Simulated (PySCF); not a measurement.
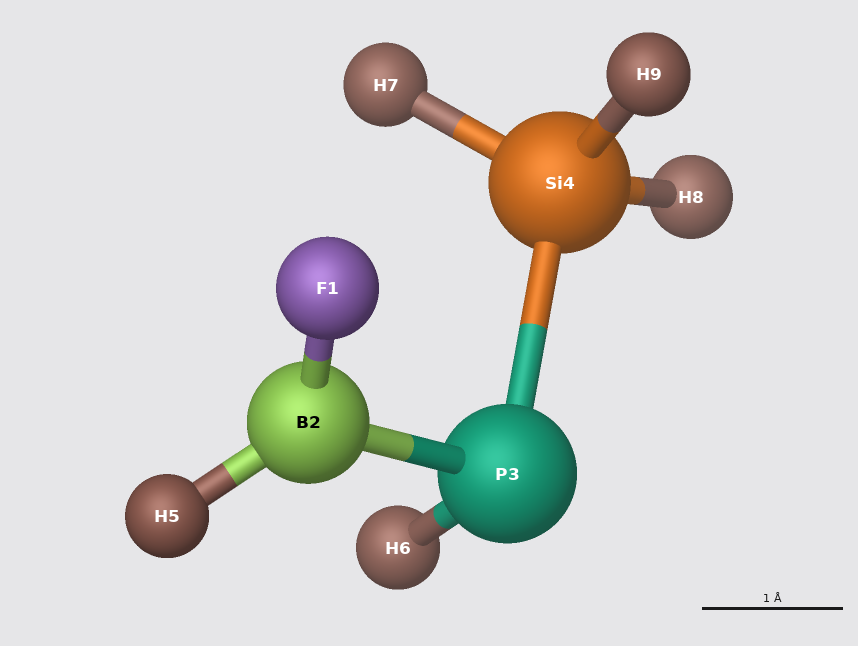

The view is orthographic, and the bar gives the scale. Computed geometry: PBE0-D3(BJ)/def2-SVP optimisation. No frequency run is at hand to confirm it as a minimum.

Give an XYZ file in the frame of the picture: x to the right, y up, z towards the viewer, origin at the mean of the atomic positions.

```xyz
9
BFH5PSi
F   -0.83   0.15   2.13
B   -0.97  -0.81   1.23
P    0.46  -1.17   0.02
Si   0.83   0.91  -0.78
H   -1.98  -1.48   1.26
H   -0.33  -1.70  -1.05
H   -0.42   1.61  -1.22
H    1.77   0.81  -1.93
H    1.46   1.68   0.33
```

The PBE0-D3(BJ)/def2-SVP geometry optimisation behind this (9 atoms in its input) took 23 s on one thread (processor not recorded).
